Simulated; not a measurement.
# Al2CoN2Cl2: one geometry, two states, part 2 of 2

Aim: solve Al2CoN2Cl2 (a stack of two films) from each of its saved states, at one geometry and mesh, and see which is lowest and how they differ.

DFT, r2SCAN, plane waves, PAW. Earlier steps stand in the parts before.

**4. State B: the run**

Input file input.yaml:

```yaml
crystal:
  lattice:
    - [3.489084, -0.006318, -0.004986]
    - [-1.739069, -2.979492, 0.008823]
    - [-0.017303, -0.025363, 12.080286]
  atoms:
    - { symbol: Al, position: [0.842979, 0.524416, 0.110926] }
    - { symbol: Al, position: [0.489808, 0.846296, 0.294837] }
    - { symbol: "N", position: [0.828786, 0.501133, 0.24606] }
    - { symbol: "N", position: [0.502257, 0.854022, 0.068789] }
    - { symbol: Co, position: [0.294833, 0.186555, 0.692121], spin: 3.0 }
    - { symbol: Cl, position: [0.979312, 0.522888, 0.539734] }
    - { symbol: Cl, position: [0.639536, 0.859519, 0.831853] }
kpoints:
  mp_grid: { grid: [6, 6, 2], shift: [0.0, 0.5, 0.5] }
magnetization:
  spin_polarized: true
scf:
  occupations: { method: fermi_dirac }
  lower_state_search: "off"
  max_iter: 200
hamiltonian:
  pseudopotentials: { kind: paw }
  xc: r2scan
basis:
  ecutwfc: 500
  fft_grid_basis: typed
output:
  forces: true
  stress: true
  eigenvalues: true
  bader: true
  populations: true
  elf: true
  write_potential: true
  volumetric_format: npy
  dos:
    e_range: [-12, 8]
    de: 0.05
    projected: { site_lists: { Al: [Al], Cl: [Cl], Co: [Co], "N": ["N"] } }
checkpoint:
  read: saved_state
```

Standard output:

```text
Warning: RAYON_NUM_THREADS=1 ignored (pool sized by the plan → 1); use --threads N
Engine: dft, aarch64-unknown-linux-gnu
Pseudopotentials: kind: paw
Pseudopotential: Al, paw, valence charge 3, recommended cutoff 500 eV (meta_gga), Al.paw
Pseudopotential: N, paw, valence charge 5, recommended cutoff 500 eV (meta_gga), N.paw
Pseudopotential: Co, paw, valence charge 17, recommended cutoff 500 eV (meta_gga), Co.paw
Pseudopotential: Cl, paw, valence charge 7, recommended cutoff 500 eV (meta_gga), Cl.paw
Functional definition: r2SCAN
  parameter k0 = 0.174
  parameter k1 = 0.065
  parameter a1 = 4.9479
  exchange = r2scan_x(k0 = k0, k1 = k1, a1 = a1)
  correlation = r2scan_c
Crystal: 7 atoms, lattice volume = 125.715 Å³
Basis set: ecut = 500 eV, 3209 PW (Γ), exchange–correlation on 108×108×360 points (64 copies of the dense FFT grid, shifted against one another)
Bands: 32, of which v1, the nominal top of the filled ones, is band 24 counted from 1 (23 counted from 0)
Symmetry: 1 space group operations
Space group: P1 (ITA 1), of the structure as read, at distance tolerance 5.0e-5 Å
Magnetic group: BNS 1.1 (UNI 1), of the structure as read, at distance tolerance 5.0e-5 Å
k-points: 36 of 72 (time reversal used)
Non-local potential: Al, projectors of the file, l = 0: 2, l = 1: 2, l = 2: 1
Non-local potential: N, projectors of the file, l = 0: 2, l = 1: 2, l = 2: 1
Non-local potential: Co, projectors of the file, l = 0: 3, l = 1: 2, l = 2: 3, l = 3: 1
Non-local potential: Cl, projectors of the file, l = 0: 2, l = 1: 2, l = 2: 2
PAW form: soft (Blöchl's): semilocal exchange-correlation on the pseudo side does not see the compensation charge
PAW frozen core: Al, regenerated for the run's functional (the file was generated under x = pbe(κ = 0.804, μ = 0.2195149727645171), c = pbe(β = 0.06672455060314922))
PAW frozen core: N, regenerated for the run's functional (the file was generated under x = pbe(κ = 0.804, μ = 0.2195149727645171), c = pbe(β = 0.06672455060314922))
PAW frozen core: Co, regenerated for the run's functional (the file was generated under x = pbe(κ = 0.804, μ = 0.2195149727645171), c = pbe(β = 0.06672455060314922))
PAW frozen core: Cl, regenerated for the run's functional (the file was generated under x = pbe(κ = 0.804, μ = 0.2195149727645171), c = pbe(β = 0.06672455060314922))
PAW one-centre angular grid: Al, 302 points (default); XC on 160 Gauss nodes
PAW one-centre angular grid: N, 302 points (default); XC on 160 Gauss nodes
PAW one-centre angular grid: Co, 590 points (default); XC on 160 Gauss nodes
PAW one-centre angular grid: Cl, 302 points (default); XC on 160 Gauss nodes
Initial density: read from a saved state, or passed on in memory by an earlier SCF of this step, an earlier step, the calling program or the single point that the run made first
Starting moments: Σ|m| = 3 μB on 1 of 7 sites; this step starts from the density that it was given
Initial wavefunctions: pseudopotential atomic-orbital guess
Functional: x = r2scan, c = r2scan; τ floored in thin density (d = 2e-4 eV/Å³)
iter 1 solved again at ethr=4.14e-5 eV; its pass at ethr=3.10e-3 eV (dr2=1.95e-2 eV) is discarded
SCF iter   1: F=-9152.113271 eV  HF=-9151.805778 eV  |F-HF|=3.07e-1  |Δ(HF+E_count)|=         —  Δρ=1.25e-2 (↑1.94e-3 ↓1.25e-2)  dr2=1.71e-2  dr2_τ=1.65e-2  dr2_m=5.02e-2  M=3.000 μB ∫|m|=3.379 μB  β_m=1.00  ethr=4.14e-5  ⟨swp⟩=2.0  Hψ=15089  notcnv=0
preconditioner: auto → Kerker (q_TF=auto, 2.316 Å⁻¹)  [metal: Δε(μ)=0.008 eV  Ē_g=10.192 eV  σ=0.100 eV  W_gap=0.02  n_scr=26 (ndim 8)  ℏωp=20.7 eV  f_vac=0.027  D(μ)=2.93/eV (n_scr^D=6)]
spin=Collinear: Kerker preconditioning applied to the charge; magnetization (m = ρ↑ − ρ↓) channel mixes plain (no charge-response kernel on spin).
SCF iter   2: F=-9152.157459 eV  HF=-9152.042816 eV  |F-HF|=1.15e-1  |Δ(HF+E_count)|=   2.37e-1  Δρ=4.65e-3 (↑4.37e-3 ↓4.65e-3)  dr2=1.56e-2  dr2_τ=5.22e-3  dr2_m=9.52e-4  M=3.000 μB ∫|m|=3.305 μB  β_m=0.30  ethr=3.65e-5  ⟨swp⟩=2.5  Hψ=5467  notcnv=0  κ⁻¹=1.0e0(r=1)
SCF iter   3: F=-9152.166332 eV  HF=-9152.089864 eV  |F-HF|=7.65e-2  |Δ(HF+E_count)|=   4.70e-2  Δρ=3.65e-3 (↑3.65e-3 ↓3.63e-3)  dr2=5.37e-3  dr2_τ=3.61e-3  dr2_m=2.70e-4  M=3.000 μB ∫|m|=3.310 μB  β_m=1.00  ethr=3.32e-5  ⟨swp⟩=1.0  Hψ=2592  notcnv=0  κ⁻¹=2.3e-1(r=2)
SCF iter   4: F=-9152.168690 eV  HF=-9152.156025 eV  |F-HF|=1.27e-2  |Δ(HF+E_count)|=   6.62e-2  Δρ=2.02e-3 (↑1.82e-3 ↓2.02e-3)  dr2=2.39e-3  dr2_τ=8.33e-4  dr2_m=3.90e-4  M=3.000 μB ∫|m|=3.307 μB  β_m=1.00  ethr=1.14e-5  ⟨swp⟩=2.0  Hψ=4292  notcnv=0  κ⁻¹=1.5e-2(r=3)
SCF iter   5: F=-9152.169693 eV  HF=-9152.169887 eV  |F-HF|=1.94e-4  |Δ(HF+E_count)|=   1.39e-2  Δρ=7.11e-4 (↑3.43e-4 ↓7.11e-4)  dr2=7.34e-4  dr2_τ=3.10e-5  dr2_m=1.67e-4  M=3.000 μB ∫|m|=3.300 μB  β_m=0.30  ethr=5.09e-6  ⟨swp⟩=2.0  Hψ=4630  notcnv=0  κ⁻¹=1.7e-3(r=4)
SCF iter   6: F=-9152.170319 eV  HF=-9152.170319 eV  |F-HF|=3.45e-7  |Δ(HF+E_count)|=   4.32e-4  Δρ=1.51e-4 (↑1.47e-4 ↓1.51e-4)  dr2=8.34e-5  dr2_τ=6.07e-6  dr2_m=1.27e-5  M=3.000 μB ∫|m|=3.302 μB  β_m=1.00  ethr=1.56e-6  ⟨swp⟩=1.6  Hψ=3208  notcnv=0  κ⁻¹=3.1e-4(r=5)
SCF iter   7: F=-9152.170340 eV  HF=-9152.170355 eV  |F-HF|=1.46e-5  |Δ(HF+E_count)|=   3.56e-5  Δρ=6.63e-5 (↑6.07e-5 ↓6.63e-5)  dr2=3.51e-5  dr2_τ=4.04e-7  dr2_m=1.35e-6  M=3.000 μB ∫|m|=3.300 μB  β_m=1.00  ethr=1.77e-7  ⟨swp⟩=2.2  Hψ=3818  notcnv=0  κ⁻¹=8.1e-5(r=6)
SCF iter   8: F=-9152.170236 eV  HF=-9152.170357 eV  |F-HF|=1.21e-4  |Δ(HF+E_count)|=   2.47e-6  Δρ=2.13e-4 (↑9.71e-5 ↓2.13e-4)  dr2=1.54e-4  dr2_τ=7.92e-7  dr2_m=4.47e-6  M=3.000 μB ∫|m|=3.299 μB  β_m=1.20  ethr=7.47e-8  ⟨swp⟩=2.2  Hψ=3112  notcnv=0
Mixer restart at iter 8: flushing history
spin-set hold released at iteration 8 (settled: charge residual and site-moment steps within their bounds): the magnetisation degrees of freedom join the quasi-Newton model from the next iteration; the mixer history was flushed
SCF iter   9: F=-9152.170325 eV  HF=-9152.170359 eV  |F-HF|=3.42e-5  |Δ(HF+E_count)|=   2.08e-6  Δρ=2.38e-4 (↑8.79e-5 ↓2.38e-4)  dr2=5.36e-5  dr2_τ=9.57e-7  dr2_m=2.88e-5  M=3.000 μB ∫|m|=3.300 μB  β_m=1.20  ethr=7.47e-8  ⟨swp⟩=2.0  Hψ=3567  notcnv=0  κ⁻¹=1.0e0(r=1)
SCF iter  10: F=-9152.170281 eV  HF=-9152.170364 eV  |F-HF|=8.34e-5  |Δ(HF+E_count)|=   4.72e-6  Δρ=1.96e-4 (↑2.60e-5 ↓1.96e-4)  dr2=1.11e-4  dr2_τ=5.72e-7  dr2_m=1.17e-5  M=3.000 μB ∫|m|=3.299 μB  β_m=1.20  ethr=7.47e-8  ⟨swp⟩=2.0  Hψ=3409  notcnv=0  κ⁻¹=3.7e-2(r=2)
SCF iter  11: F=-9152.170312 eV  HF=-9152.170365 eV  |F-HF|=5.31e-5  |Δ(HF+E_count)|=   7.22e-7  Δρ=1.47e-4 (↑2.88e-5 ↓1.47e-4)  dr2=7.44e-5  dr2_τ=3.13e-7  dr2_m=7.25e-6  M=3.000 μB ∫|m|=3.299 μB  β_m=1.20  ethr=7.47e-8  ⟨swp⟩=1.0  Hψ=2304  notcnv=0  κ⁻¹=7.5e-4(r=3)
SCF iter  12: F=-9152.170310 eV  HF=-9152.170367 eV  |F-HF|=5.65e-5  |Δ(HF+E_count)|=   2.11e-6  Δρ=1.43e-4 (↑2.76e-5 ↓1.43e-4)  dr2=7.58e-5  dr2_τ=2.84e-7  dr2_m=6.87e-6  M=3.000 μB ∫|m|=3.299 μB  β_m=1.20  ethr=7.47e-8  ⟨swp⟩=1.0  Hψ=2304  notcnv=0  κ⁻¹=9.4e-5(r=4)
SCF iter  13: F=-9152.170326 eV  HF=-9152.170373 eV  |F-HF|=4.66e-5  |Δ(HF+E_count)|=   6.20e-6  Δρ=1.24e-4 (↑2.93e-5 ↓1.24e-4)  dr2=5.41e-5  dr2_τ=2.77e-7  dr2_m=5.76e-6  M=3.000 μB ∫|m|=3.298 μB  β_m=1.20  ethr=7.47e-8  ⟨swp⟩=1.6  Hψ=2348  notcnv=0  κ⁻¹=2.3e-5(r=5)
SCF iter  14: F=-9152.170362 eV  HF=-9152.170373 eV  |F-HF|=1.10e-5  |Δ(HF+E_count)|=   5.00e-9  Δρ=4.97e-5 (↑2.75e-5 ↓4.97e-5)  dr2=1.28e-5  dr2_τ=7.99e-8  dr2_m=1.14e-6  M=3.000 μB ∫|m|=3.298 μB  β_m=1.20  ethr=7.47e-8  ⟨swp⟩=1.0  Hψ=2304  notcnv=0  κ⁻¹=1.9e-5(r=6)
SCF iter  15: F=-9152.170369 eV  HF=-9152.170373 eV  |F-HF|=4.26e-6  |Δ(HF+E_count)|=   2.09e-7  Δρ=3.39e-5 (↑1.49e-5 ↓3.39e-5)  dr2=4.98e-6  dr2_τ=3.17e-8  dr2_m=4.09e-7  M=3.000 μB ∫|m|=3.298 μB  β_m=1.20  ethr=2.73e-8  ⟨swp⟩=1.0  Hψ=2304  notcnv=0  κ⁻¹=1.8e-5(r=7)
SCF iter  16: F=-9152.170372 eV  HF=-9152.170373 eV  |F-HF|=1.02e-6  |Δ(HF+E_count)|=   2.23e-7  Δρ=2.36e-5 (↑7.82e-6 ↓2.36e-5)  dr2=1.56e-6  dr2_τ=1.00e-8  dr2_m=1.23e-7  M=3.000 μB ∫|m|=3.298 μB  β_m=1.20  ethr=1.06e-8  ⟨swp⟩=1.0  Hψ=2304  notcnv=0  κ⁻¹=1.0e-5(r=8)
SCF iter  17: F=-9152.170372 eV  HF=-9152.170373 eV  |F-HF|=1.67e-7  |Δ(HF+E_count)|=   9.54e-8  Δρ=9.10e-6 (↑5.43e-6 ↓9.10e-6)  dr2=3.69e-7  dr2_τ=1.37e-9  dr2_m=9.36e-9  M=3.000 μB ∫|m|=3.298 μB  β_m=1.20  ethr=3.32e-9  ⟨swp⟩=1.0  Hψ=2304  notcnv=0  κ⁻¹=1.8e-4(r=8)
SCF iter  18: F=-9152.170373 eV  HF=-9152.170373 eV  |F-HF|=2.97e-8  |Δ(HF+E_count)|=   7.06e-8  Δρ=3.80e-6 (↑3.40e-6 ↓3.80e-6)  dr2=7.77e-8  dr2_τ=7.06e-10  dr2_m=1.22e-9  M=3.000 μB ∫|m|=3.298 μB  ethr=2.13e-10  ⟨swp⟩=6.3  Hψ=14356  notcnv=0
SCF 1 converged in 18 iterations: F = -9152.170373 eV  dr2 = 7.77e-8
this state was not tested for a lower state beside it, because the mixer in use, unlike msr1, does not test its closes by its own steps (another_mixer; see scf.mixing.algorithm and scf.lower_state_search)
SCF converged after 18 iterations
Magnetization: 3.0002 μB (25.0001 up, 21.9999 down)
Absolute magnetization: 3.2968 μB (∫|ρ↑−ρ↓|, with the PAW one-centre terms)
Spin contamination: 0.0708 ħ² per cell (⟨S²⟩ above its minimum at these occupations)
Per-site moments (μB) at R_I (Å): [(-0.002211995282130519, 0.6739001678111254), (-0.019662038912674165, 0.8407977415244782), (0.021005987604762612, 0.6739001678111254), (0.29271673333244885, 0.8469128664557178), (2.476893398511235, 1.0724911353293267), (0.059324930030927564, 1.1066712295862924), (0.1226019761341152, 1.0724911353293267)]
Free energy (F): -9152.170373 eV
Harris-Foulkes:  -9152.170373 eV  (|F-HF|=2.97e-8)
Internal energy: -9152.078419 eV  (E = F + TS)
E sigma→0 (E₀):  -9152.124396 eV
Entropy (-TS):   -0.091954 eV (-13.136 meV/atom)
Fermi energy:    5.299300 eV
--- Per-component energies (eV) ---
  E_band       = -547.435784
  E_kinetic    = 1061.759568
  E_local      = -7139.635619  (includes V_loc(G=0)·N_el)
  E_nonlocal   = 637.854484
  E_hartree    = 3061.221272
  E_xc         = -548.893699
  E_vxc        = -716.776093  (∫ρ·V_xc dr)
  E_paw        = -4067.327099  (= ΣΔE_a)
  E_vpaw       = -553.755910  (= ΣTr[D̂ρ^β])
  E_aug_tail   = 0.000142  (compensation charges beyond the density's cutoff)
  E_vtau       = 40.660350  (kinetic-family band-sum trace: ∫τ·v_τ [+ j·A + Jᵃ·Aᵃ] dr)
  E_ewald      = -2156.310104
  E_core_change = -0.747365  (= ΣΔE_core)
  E_smearing   = -0.091954  (= −TS)
  E_closure    = 0.000000  (closes the sum)
  Σ components = -9152.170373   (vs F -9152.170373, Δ=0.00e0)
--- Forces (eV/Å), atoms counted from 1 ---
  atom   1  Al    -0.13092957    -0.07932052    -9.22406767
  atom   2  Al     0.10575609     0.15517095    -2.77652119
  atom   3  N     -0.15522169    -0.00495959     9.97716917
  atom   4  N      0.01256706    -0.02059071     2.73643819
  atom   5  Co    -0.04329009     0.00295180     0.63170182
  atom   6  Cl     0.13370141    -0.05432017     0.96011004
  atom   7  Cl     0.07740126     0.00109721    -2.30515307
  max |Σ_I F_I| component: 3.23e-4 eV/Å
--- Stress (GPa, compression-positive) ---
      -17.436126       0.391652       0.619300
        0.392056     -16.007171       0.187689
        0.619300       0.187881       0.664049
  P = ⅓ Tr σ = -10.9264 GPa (-109.264 kbar)
--- Band table (eV; the first three rows and the last of 72) ---
  k-point 0 ↑: bands = ["-95.5284", "-57.6203", "-57.3612", "-57.1587", "-12.0617", "-11.4659", "-10.7939", "-8.6622", "-1.4131", "-0.3366", "0.7129", "0.8607", "0.8933", "1.3364", "1.4208", "1.5393", "2.2890", "2.4316", "2.7484", "2.8979", "3.4707", "3.6410", "3.7827", "4.0631", "4.2113", "5.9049", "8.0686", "9.4505", "10.2435", "11.7544", "11.9725", "12.3382"]
  k-point 1 ↑: bands = ["-95.5284", "-57.6203", "-57.3612", "-57.1587", "-12.0617", "-11.4659", "-10.7939", "-8.6622", "-1.4112", "-0.3484", "0.7389", "0.8616", "0.9054", "1.3176", "1.4056", "1.5398", "2.2875", "2.4349", "2.7474", "2.8974", "3.4530", "3.6561", "3.7844", "4.0698", "4.2137", "5.9040", "8.0536", "9.4638", "10.2539", "11.7316", "11.9804", "12.3311"]
  k-point 2 ↑: bands = ["-95.5283", "-57.6206", "-57.3626", "-57.1589", "-11.7143", "-11.2013", "-10.5505", "-8.4497", "-1.3148", "-0.4595", "0.0419", "0.3610", "0.7921", "0.9392", "0.9649", "1.4680", "1.8106", "2.2252", "2.3882", "2.6526", "2.8628", "3.0837", "3.5468", "3.9775", "4.2202", "6.2942", "8.5861", "9.4003", "10.8343", "11.5221", "12.2289", "12.8967"]
  k-point 35 ↓: bands = ["-91.4775", "-53.5547", "-53.4927", "-53.3344", "-11.2293", "-10.7871", "-10.0466", "-7.5826", "-1.9794", "-0.4079", "-0.2748", "0.2751", "0.4181", "0.9783", "1.6195", "1.8949", "2.1005", "2.4721", "3.7891", "3.9395", "4.3009", "5.0989", "5.4158", "6.2583", "6.8561", "7.2598", "8.2990", "9.5427", "10.3984", "10.8825", "12.1676", "12.7963"]
--- Löwdin populations: 7 sites ---
  site symbol       q [e]    m [muB]
     0     Al      1.9113    -0.0374
     1     Al      1.9824    -0.1023
     2      N      6.0131     0.0332
     3      N      5.8358     0.4021
     4     Co     16.0108     2.4903
     5     Cl      7.5070     0.0717
     6     Cl      7.4253     0.1532
  spilling = 0.006690 (of n_electrons = 47.000000)
--- Bader charges: 7 sites ---
  site symbol  charge [e]  shift [e]    m [muB]
     0     Al      2.4530     0.0017    -0.0081
     1     Al      2.1931     0.0008    -0.0665
     2      N     -2.4205     0.0023     0.0082
     3      N     -1.9755     0.0003     0.3708
     4     Co      1.0736     0.0035     2.5010
     5     Cl     -0.7257     0.0011     0.0594
     6     Cl     -0.5979     0.0024     0.1354
  estimated error of the sums over rays = 3.7e-4 e
```

Run time: 4.4 min. Hardware: 1 thread of an Arm CPU, shared host; peak memory 0.75 GiB.

**5. What state B looks like**

Counts of states in windows (eV from the Fermi level; tetrahedra), total and projected:

| from | to | total | up | down | Al s | Al p | Cl p | Co d | N p |
| --- | --- | --- | --- | --- | --- | --- | --- | --- | --- |
| -8.0 | -7.0 | 0.77 | 0.38 | 0.39 | 0.19 | 0.08 | 0.01 | 0.00 | 0.46 |
| -7.0 | -6.0 | 1.24 | 0.63 | 0.62 | 0.28 | 0.13 | 0.10 | 0.00 | 0.67 |
| -6.0 | -5.0 | 4.75 | 2.62 | 2.13 | 0.17 | 0.40 | 1.78 | 0.26 | 1.73 |
| -5.0 | -4.0 | 6.33 | 3.90 | 2.43 | 0.06 | 0.29 | 2.96 | 1.40 | 1.44 |
| -4.0 | -3.0 | 5.58 | 2.92 | 2.65 | 0.10 | 0.15 | 3.16 | 1.35 | 0.71 |
| -3.0 | -2.0 | 5.67 | 3.88 | 1.78 | 0.11 | 0.19 | 2.12 | 2.11 | 1.03 |
| -2.0 | -1.0 | 4.57 | 2.11 | 2.46 | 0.06 | 0.26 | 0.76 | 1.63 | 1.76 |
| -1.0 | 0.0 | 2.06 | 0.57 | 1.49 | 0.04 | 0.19 | 0.12 | 0.58 | 1.01 |
| 0.0 | 1.0 | 2.02 | 0.18 | 1.83 | 0.22 | 0.28 | 0.08 | 0.88 | 0.44 |
| 1.0 | 2.0 | 3.02 | 0.82 | 2.20 | 0.34 | 0.36 | 0.25 | 1.66 | 0.27 |
| 2.0 | 3.0 | 0.11 | 0.09 | 0.01 | 0.01 | 0.02 | 0.01 | 0.01 | 0.01 |
| 3.0 | 4.0 | 2.41 | 1.41 | 1.00 | 0.10 | 0.66 | 0.26 | 0.02 | 0.20 |
| 4.0 | 5.0 | 1.54 | 0.54 | 1.00 | 0.08 | 0.48 | 0.14 | 0.01 | 0.10 |

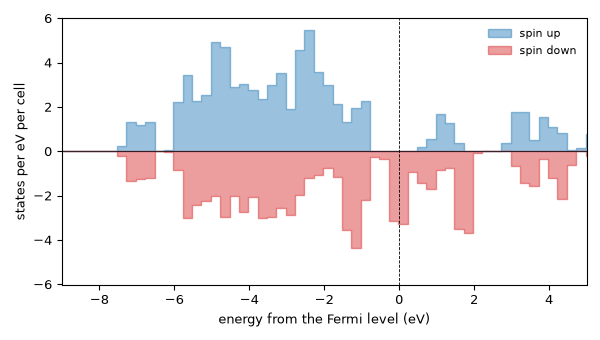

Density of states by spin, in bins of 0.25 eV.

Gathered by element (positive charge: electrons given up): Löwdin charges also hold the electrons that the projection spills.

| element | atoms | Bader charge (e) | Bader volume (Å³) | Löwdin charge (e) | Bader moment, size (μB) |
| --- | --- | --- | --- | --- | --- |
| Al | 2 | +2.19 to +2.45 | 4.7 to 9.2 | +1.02 to +1.09 | 0.01 to 0.07 |
| N | 2 | -2.42 to -1.98 | 21.1 to 22.8 | -1.01 to -0.84 | 0.01 to 0.37 |
| Co | 1 | +1.07 | 13.3 | +0.99 | 2.50 |
| Cl | 2 | -0.73 to -0.60 | 26.7 to 28.0 | -0.51 to -0.42 | 0.06 to 0.14 |

The Löwdin projection spills 0.7 % of the electrons and depends on the orbitals chosen; where it disagrees with Bader's partition, neither is an observable.

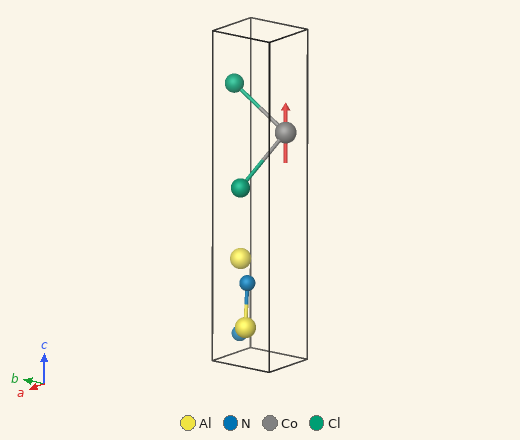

Site moments over 0.3 μB, as arrows (short ones can be hidden in their spheres; values hang on how the density is shared out, so they can differ from the log's spheres): up red, down blue; without spin-orbit coupling their axis is free, so they are drawn up the page.

**6. Results**

The summary covers parts 1 to 2.

| state | free energy (meV/atom) | largest site moment (μB) | size of the net moment (μB/cell) | gap (eV) | pressure (GPa) | largest force (eV/Å) | SCF cycles |
| --- | --- | --- | --- | --- | --- | --- | --- |
| A | 256.8 | – | – | metal | -13.2 | 10.16 | 10 |
| B | 0.0 | 2.48 | 3.00 | half-metal | -10.9 | 9.98 | 18 |

What this shows: State B lies lowest, 256.8 meV per atom under state A. They differ in kind: A is a metal, B is a half-metal. The atoms are far from rest (forces to 10.2 eV/Å), so order and character hold for this geometry alone. At the same volume their pressures differ by 2.3 GPa, the state with the larger moments having the higher pressure, so it wants the larger volume. Not all runs allow spin: where it is off, the gap in energy is mostly the cost of forbidding moments, not two ends of one search.

Keep in mind: an odd count of electrons without spin polarisation forces a partly filled band; a 3d oxide or halide that comes out metallic without a U or exact exchange, which may be an insulator in nature; the k mesh is coarse for a cell without a gap; atoms or cell far from equilibrium.
